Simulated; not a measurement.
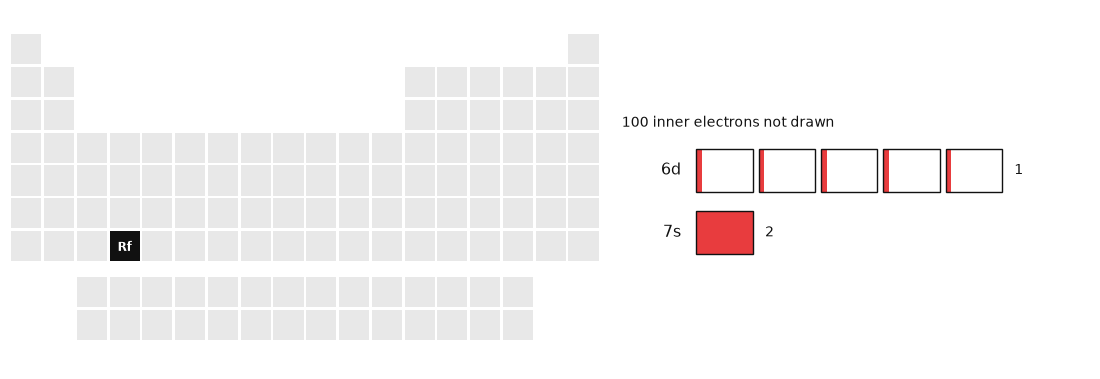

Fig. 1: Left, the place of rutherfordium in the periodic table; right, the outer shells as the input fills them: a box for each of the 2l + 1 orbitals, shaded by the share of the shell that is filled, with the electron count at the right.

## Run report: Rf (charge +0.8), atomic calculation

Z = 103.8 with 103 electrons in the configuration [Rn] 5f14 6d1 7s2. Computed at this level: scalar-relativistic Kohn-Sham, PBE, spin-unpolarised, spherical densities, finite nucleus (the in-house radial solver).

Input:
```
Z 103.8
configuration [Rn] 5f14 6d1 7s2
relativity scalar-relativistic
functional pbe,pbe
spin unpolarised
nucleus finite rms 5.9532 fm
c 137.035999084
```

Energies in input and log are in hartree, lengths in bohr (the nuclear radius in fm).

Log:
```
1s      1   2.0000       -5764.69304092
2s      1   2.0000       -1132.04578107
2p      1   6.0000        -893.05996474
3s      1   2.0000        -296.64772423
3p      1   6.0000        -232.03668816
3d      1  10.0000        -186.21926338
4s      1   2.0000         -80.90749008
4p      1   6.0000         -59.91768251
4d      1  10.0000         -42.45269525
4f      1  14.0000         -25.23119826
5s      1   2.0000         -19.28560680
5p      1   6.0000         -12.47647572
5d      1  10.0000          -6.38250284
5f      1  14.0000          -0.83855775
6s      1   2.0000          -3.02567762
6p      1   6.0000          -1.43777643
6d      1   1.0000          -0.27728406
7s      1   2.0000          -0.39856667
Etot -38265.49309429519
Ekin 47798.83321058078
Encl -99418.73058609909
Eh 13944.681155743965
Exc -590.2768745208484
err 1.5381065655343232e-09
it 16
```

Orbitals:

```csv
orbital,occupation,energy (eV),⟨r⟩ (bohr),outer maximum (bohr)
1s,2,−156865.3,0.01128,0.00638
2s,2,−30804.5,0.04728,0.0396
2p,6,−24301.4,0.04588,0.0353
3s,2,−8072.2,0.1225,0.113
3p,6,−6314.0,0.1298,0.119
3d,10,−5067.3,0.1190,0.0983
4s,2,−2201.6,0.2623,0.251
4p,6,−1630.4,0.2884,0.275
4d,10,−1155.2,0.2977,0.277
4f,14,−686.576,0.2860,0.236
5s,2,−524.788,0.5273,0.507
5p,6,−339.502,0.6019,0.571
5d,10,−173.677,0.6908,0.634
6s,2,−82.333,1.147,1.05
6p,6,−39.124,1.464,1.29
5f,14,−22.818,0.9493,0.745
7s,2,−10.846,3.107,2.70
6d,1,−7.545,2.549,1.92
```

Slater integrals of the outer shells (hartree):

| integral | value |
| --- | --- |
| F0(6d,6d) | 0.3570 |
| F2(6d,6d) | 0.1822 |
| F4(6d,6d) | 0.1186 |
| F0(6d,7s) | 0.3145 |
| G2(6d,7s) | 0.1299 |
| F0(6d,5f) | 0.4604 |
| F2(6d,5f) | 0.1236 |
| F4(6d,5f) | 0.0602 |

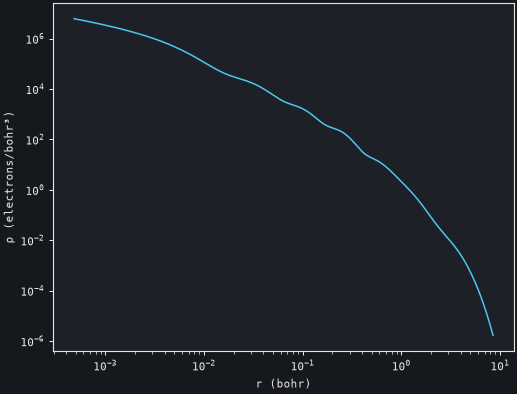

Fig. 2: The electron density ρ(r) on a logarithmic scale. The density falls from 6.2×10⁶ electrons/bohr³ at the inner end (r = 0.00048 bohr) to 0.001 at r = 4.64 bohr, a common measure of the size of an atom or ion. The steps in the slope mark the shells; the radial density has its minima at 0.014, 0.063, 0.17 and 0.48 bohr.

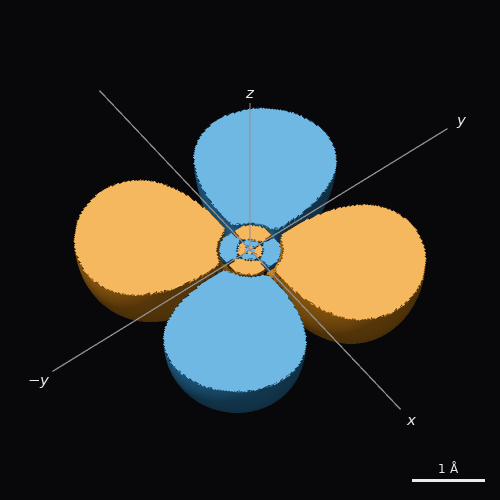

Fig. 3: One occupied orbital is shown. The surface of constant |ψ| that holds about 90 % of the electron is drawn, orange where ψ is positive and blue where it is negative, with the half in front of the xy plane cut away and the cut face painted. The radial function comes from the spherical calculation and is multiplied by a real spherical harmonic; the overall sign is chosen so that the largest lobe of P(r) is positive; at the scalar-relativistic level it is the large component. It is 6d(xy). It has the nodal planes xz and yz and 3 radial nodes, at r = 0.131, 0.341 and 0.841 bohr; only the outer 2 can be made out at this scale. The outermost maximum of P² lies at 1.92 bohr, ⟨r⟩ = 2.55 bohr, 90 % of the charge lies within 4.01 bohr, and the eigenvalue is −7.55 eV, with 1 electron in the shell.

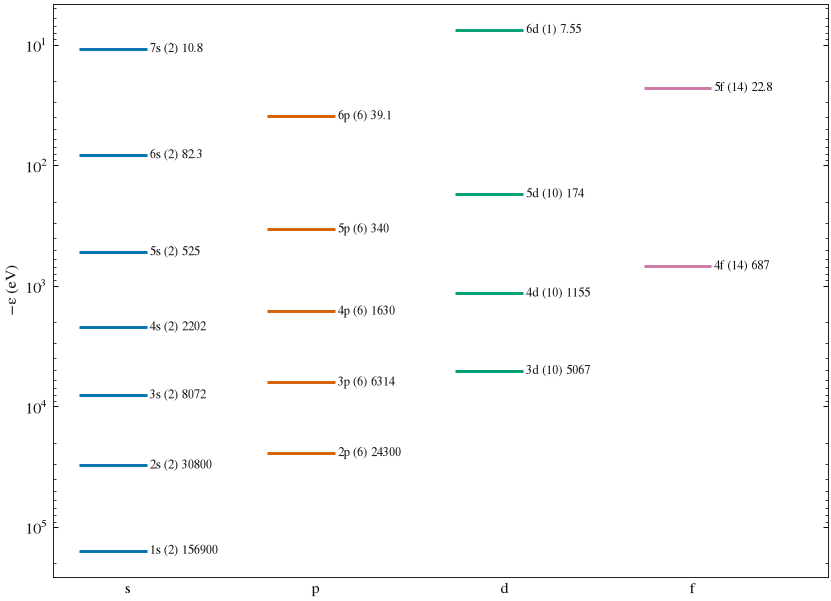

Fig. 4: All occupied levels, on a logarithmic scale of binding energy, are drawn (occupations in brackets). The highest occupied level is 6d at −7.55 eV. The highest 3 occupied levels, from the top down, are 6d (−7.55 eV), 7s (−10.8 eV), 5f (−22.8 eV).

Results in brief:

- outcome: converged
- total energy: −38265.4931 hartree
- kinetic energy: 47798.8332 hartree
- electron–nucleus energy: −99418.7306 hartree
- Hartree energy: 13944.6812 hartree
- exchange–correlation energy: −590.276875 hartree
- radius at density 0.001 e/bohr³: 4.64 bohr
- SCF iterations: 16
- hardware: 1 CPU thread, shared host

Timing: the run behind this needed 0.2 s (wall time) on one thread (processor not recorded).
